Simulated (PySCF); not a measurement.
## C2H7B2N: geometry relaxation

The run: geometry relaxation of C2H7B2N, SMILES BNBC=C. Method and program: PBE0-D3(BJ)/def2-SVP geometry optimisation, gas phase (PySCF 2.14.0).

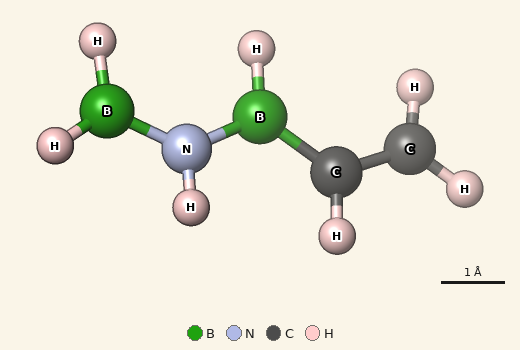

The starting structure (ball-and-stick view, seen at a tilt).

### Input
```
{"job": {"xc": "PBE0", "basis": "def2-SVP", "d3": "d3bj", "grid": 1, "shake": 0.01, "kind": "geom"}, "charge": 0, "multiplicity": 1}
B      2.564670     0.226460    -0.158130
N      1.250360    -0.308830    -0.086800
B     -0.012790     0.356150    -0.007190
C     -1.265370    -0.481400     0.074120
C     -2.523220     0.030770     0.147090
H      3.471240    -0.453650    -0.230100
H      2.671150     1.412860    -0.160340
H      1.222260    -1.310570    -0.094040
H     -0.017490     1.533440     0.031640
H     -1.230590    -1.571620     0.075210
H     -3.424550    -0.567630     0.217880
H     -2.665980     1.105750     0.181630
```

The first line tells a small driver script what to run in PySCF; the rest is the geometry in Å.

Command:
```bash
OMP_NUM_THREADS=1 python <driver script> task.json out
```

### The program's output
```
step   0  E = -184.54085539  max force = 0.044869
step   1  E = -184.54657765  max force = 0.010558
step   2  E = -184.54691891  max force = 0.002569
step   3  E = -184.54703889  max force = 0.001881
step   4  E = -184.54707087  max force = 0.001293
step   5  E = -184.54708529  max force = 0.001269
step   6  E = -184.54710033  max force = 0.000323
step   7  E = -184.54710526  max force = 0.000524
step   8  E = -184.54710581  max force = 0.000124
optimisation converged
```

### Trajectory as extended XYZ (Å, eV, eV/Å), 9 frames, from step=0 to step=8
```
12
Properties=species:S:1:pos:R:3:forces:R:3 step=0 energy=-5021.61245
B     2.5647    0.2265   -0.1581   -2.0213   1.1787   0.0675
N     1.2504   -0.3088   -0.0868    0.5778   0.4498  -0.0486
B    -0.0128    0.3562   -0.0072    1.1097  -0.2725   0.0812
C    -1.2654   -0.4814    0.0741   -2.3073  -0.2307   0.0624
C    -2.5232    0.0308    0.1471    1.3084  -0.0562   0.0912
H     3.4712   -0.4536   -0.2301    1.5756  -1.3156  -0.0905
H     2.6711    1.4129   -0.1603    0.1103   0.4333   0.0223
H     1.2223   -1.3106   -0.0940   -0.1834  -0.7363  -0.0083
H    -0.0175    1.5334    0.0316   -0.0743   0.7985  -0.0430
H    -1.2306   -1.5716    0.0752    0.2429  -0.3342  -0.0421
H    -3.4245   -0.5676    0.2179   -0.2473  -0.3337  -0.0257
H    -2.6660    1.1058    0.1816   -0.0909   0.4189  -0.0665
12
Properties=species:S:1:pos:R:3:forces:R:3 step=1 energy=-5021.76816
B     2.5240    0.2586   -0.3136    0.4637  -0.2831   0.0052
N     1.2616   -0.3614   -0.2109   -0.2253  -0.1790  -0.0201
B    -0.0037    0.2854   -0.0721   -0.2394  -0.0668   0.0420
C    -1.3300   -0.5231    0.0834    0.5429   0.0915   0.1398
C    -2.4768    0.0912    0.3975   -0.4407  -0.0138  -0.1195
H     3.5164   -0.4537   -0.3972   -0.2222   0.2189  -0.0050
H     2.6123    1.4593   -0.3050   -0.0469   0.0686  -0.0075
H     1.2479   -1.3808   -0.2214    0.0304   0.1252  -0.0058
H    -0.0252    1.4951   -0.0401    0.0099  -0.0032  -0.0258
H    -1.3291   -1.6210    0.0353   -0.0394  -0.0126  -0.0621
H    -3.4139   -0.4604    0.5641    0.1099   0.0856   0.0251
H    -2.5416    1.1835    0.4691    0.0572  -0.0312   0.0337
12
Properties=species:S:1:pos:R:3:forces:R:3 step=2 energy=-5021.77745
B     2.5254    0.2413   -0.3177    0.1068   0.0614  -0.0449
N     1.2589   -0.3775   -0.2002    0.0573  -0.0282  -0.0108
B     0.0039    0.2872   -0.0467   -0.1056  -0.0231  -0.0075
C    -1.3178   -0.5128    0.1094   -0.0206  -0.0513   0.0779
C    -2.4870    0.0894    0.3812    0.0224   0.1078  -0.0271
H     3.5337   -0.4247   -0.4324   -0.1321  -0.0259   0.0205
H     2.5829    1.4465   -0.3086   -0.0025   0.0242   0.0129
H     1.2399   -1.3941   -0.2145   -0.0086  -0.0003   0.0040
H    -0.0065    1.4972   -0.0275    0.0194  -0.0109   0.0074
H    -1.3175   -1.6103    0.0459    0.0015  -0.0194  -0.0090
H    -3.4280   -0.4501    0.5398    0.0508  -0.0577  -0.0307
H    -2.5458    1.1805    0.4606    0.0113   0.0234   0.0072
12
Properties=species:S:1:pos:R:3:forces:R:3 step=3 energy=-5021.78071
B     2.5229    0.2500   -0.3261   -0.0724   0.0122  -0.0204
N     1.2596   -0.3763   -0.1953    0.0398   0.0967   0.0013
B     0.0008    0.2782   -0.0275    0.0522  -0.0065  -0.0369
C    -1.3149   -0.5226    0.1313   -0.0855   0.0477   0.0040
C    -2.4814    0.0997    0.3717    0.0768  -0.0765   0.0168
H     3.5089   -0.4347   -0.4546    0.0601  -0.0273  -0.0003
H     2.5878    1.4566   -0.3118   -0.0129  -0.0332   0.0083
H     1.2474   -1.3919   -0.2130    0.0038  -0.0366   0.0027
H    -0.0131    1.4878   -0.0118    0.0063   0.0059   0.0246
H    -1.3233   -1.6205    0.0636   -0.0114   0.0223   0.0251
H    -3.4200   -0.4452    0.5123   -0.0649   0.0028  -0.0131
H    -2.5328    1.1915    0.4504    0.0080  -0.0076  -0.0120
12
Properties=species:S:1:pos:R:3:forces:R:3 step=4 energy=-5021.78158
B     2.5267    0.2497   -0.3332   -0.0315   0.0079   0.0102
N     1.2639   -0.3742   -0.1965   -0.0381  -0.0159  -0.0035
B     0.0030    0.2751   -0.0223    0.0233   0.0665  -0.0058
C    -1.3179   -0.5200    0.1398   -0.0010  -0.0572  -0.0037
C    -2.4867    0.0985    0.3725    0.0213   0.0255  -0.0166
H     3.5125   -0.4376   -0.4635    0.0293  -0.0064  -0.0084
H     2.5927    1.4552   -0.3135   -0.0053  -0.0095  -0.0045
H     1.2529   -1.3905   -0.2158    0.0048  -0.0159   0.0002
H    -0.0087    1.4847   -0.0005   -0.0008   0.0113   0.0156
H    -1.3281   -1.6177    0.0771    0.0026  -0.0046   0.0141
H    -3.4311   -0.4414    0.5021   -0.0008  -0.0065  -0.0003
H    -2.5373    1.1908    0.4431   -0.0038   0.0047   0.0026
12
Properties=species:S:1:pos:R:3:forces:R:3 step=5 energy=-5021.78198
B     2.5230    0.2438   -0.3390    0.0282   0.0007   0.0119
N     1.2596   -0.3757   -0.1956    0.0057  -0.0257  -0.0128
B     0.0049    0.2829   -0.0138   -0.0125  -0.0444   0.0107
C    -1.3134   -0.5191    0.1480    0.0302   0.0034   0.0027
C    -2.4838    0.0987    0.3694   -0.0653   0.0330  -0.0316
H     3.5117   -0.4410   -0.4766   -0.0187   0.0026  -0.0053
H     2.5877    1.4484   -0.3156    0.0074   0.0171  -0.0076
H     1.2433   -1.3926   -0.2174   -0.0079   0.0233   0.0006
H    -0.0040    1.4929    0.0162   -0.0008  -0.0115   0.0052
H    -1.3204   -1.6170    0.0923    0.0119  -0.0060   0.0048
H    -3.4311   -0.4401    0.4904    0.0285   0.0044   0.0111
H    -2.5355    1.1915    0.4309   -0.0070   0.0031   0.0102
12
Properties=species:S:1:pos:R:3:forces:R:3 step=6 energy=-5021.78239
B     2.5230    0.2430   -0.3422    0.0083   0.0023  -0.0076
N     1.2613   -0.3797   -0.1940    0.0023  -0.0166  -0.0006
B     0.0071    0.2779   -0.0050   -0.0096  -0.0106   0.0000
C    -1.3143   -0.5184    0.1556    0.0128   0.0080  -0.0032
C    -2.4854    0.1042    0.3639   -0.0145  -0.0032  -0.0103
H     3.5115   -0.4393   -0.4907   -0.0106  -0.0015   0.0016
H     2.5851    1.4481   -0.3178    0.0078   0.0074   0.0004
H     1.2457   -1.3962   -0.2196   -0.0036   0.0118   0.0003
H     0.0007    1.4876    0.0288   -0.0013  -0.0043   0.0060
H    -1.3238   -1.6167    0.1051    0.0040  -0.0024   0.0078
H    -3.4319   -0.4351    0.4838    0.0059   0.0104   0.0024
H    -2.5369    1.1973    0.4213   -0.0014  -0.0013   0.0030
12
Properties=species:S:1:pos:R:3:forces:R:3 step=7 energy=-5021.78252
B     2.5238    0.2397   -0.3499   -0.0185  -0.0078  -0.0054
N     1.2609   -0.3793   -0.1925    0.0015   0.0068   0.0052
B     0.0083    0.2781    0.0079    0.0073   0.0053  -0.0078
C    -1.3132   -0.5172    0.1678   -0.0262   0.0044  -0.0047
C    -2.4869    0.1076    0.3571    0.0270   0.0000   0.0110
H     3.5044   -0.4501   -0.5114    0.0102   0.0045   0.0002
H     2.5940    1.4447   -0.3211    0.0018  -0.0059   0.0017
H     1.2425   -1.3953   -0.2235    0.0011  -0.0055  -0.0009
H     0.0028    1.4874    0.0487    0.0002   0.0018   0.0033
H    -1.3216   -1.6159    0.1266   -0.0003   0.0008   0.0059
H    -3.4353   -0.4282    0.4736   -0.0036  -0.0072  -0.0054
H    -2.5375    1.2011    0.4061   -0.0005   0.0028  -0.0031
12
Properties=species:S:1:pos:R:3:forces:R:3 step=8 energy=-5021.78254
B     2.5229    0.2362   -0.3542   -0.0061  -0.0001   0.0027
N     1.2605   -0.3826   -0.1930    0.0018  -0.0006   0.0015
B     0.0098    0.2767    0.0121    0.0015   0.0064  -0.0008
C    -1.3136   -0.5152    0.1734    0.0011   0.0003  -0.0032
C    -2.4866    0.1122    0.3561    0.0053  -0.0057   0.0046
H     3.5048   -0.4510   -0.5207   -0.0009  -0.0007  -0.0012
H     2.5925    1.4410   -0.3214    0.0022  -0.0020  -0.0016
H     1.2408   -1.3986   -0.2264    0.0002  -0.0029  -0.0009
H     0.0072    1.4859    0.0565    0.0002   0.0016  -0.0010
H    -1.3238   -1.6141    0.1380   -0.0017   0.0008   0.0010
H    -3.4355   -0.4237    0.4695   -0.0049   0.0030   0.0004
H    -2.5371    1.2060    0.3995    0.0013  -0.0001  -0.0014
```

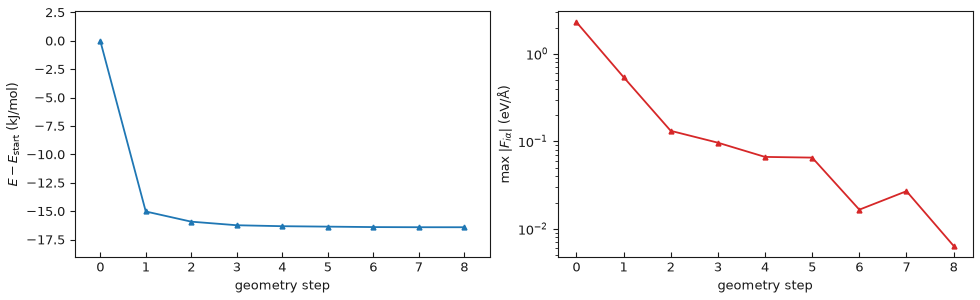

Progress of the relaxation, step by step (steps are counted from 0).

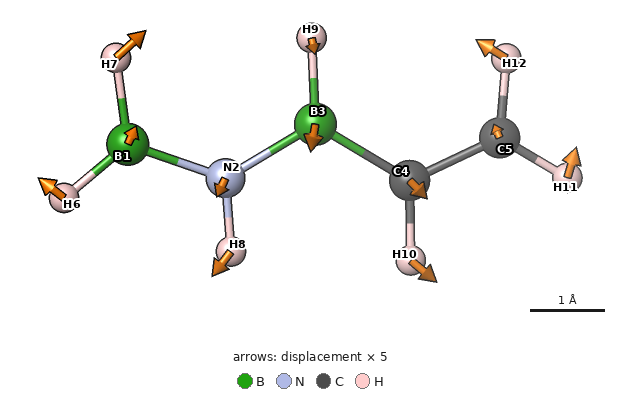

The starting structure with the displacements as orange arrows, magnified 5 times (ball-and-stick view, seen on its broad side). The two geometries are laid on each other by the best rigid fit. The energy falls by 16.4 kJ/mol in 8 geometry steps. Largest force component: 2.3 eV/Å at the start, 0.0064 eV/Å at the end. The atom that moves furthest after the best rigid fit is H7 (0.11 Å). By element the largest moves are H 0.11 Å, B 0.08 Å, C 0.07 Å, N 0.06 Å. Distances before and after: B1–H6 1.136 → 1.210 Å, B3–C4 1.509 → 1.551 Å, B3–H9 1.178 → 1.210 Å, C4–C5 1.360 → 1.343 Å. Among the angles that change: C5–C4–H10 113.9° → 117.6°, B1–N2–B3 130.1° → 126.5°, N2–B3–C4 118.6° → 121.8°. (Atoms are counted from 1 in the order of the input.)

### Key numbers

```tsv
quantity	value
outcome	converged
total energy	−184.547106 hartree
dipole moment	1.93 D
point group	Cs
hardware	1 CPU thread, shared host
wall time	28 s
peak memory	0.42 GiB
```

Hardware: one thread of Arm Neoverse V2. The machine was shared with other jobs.
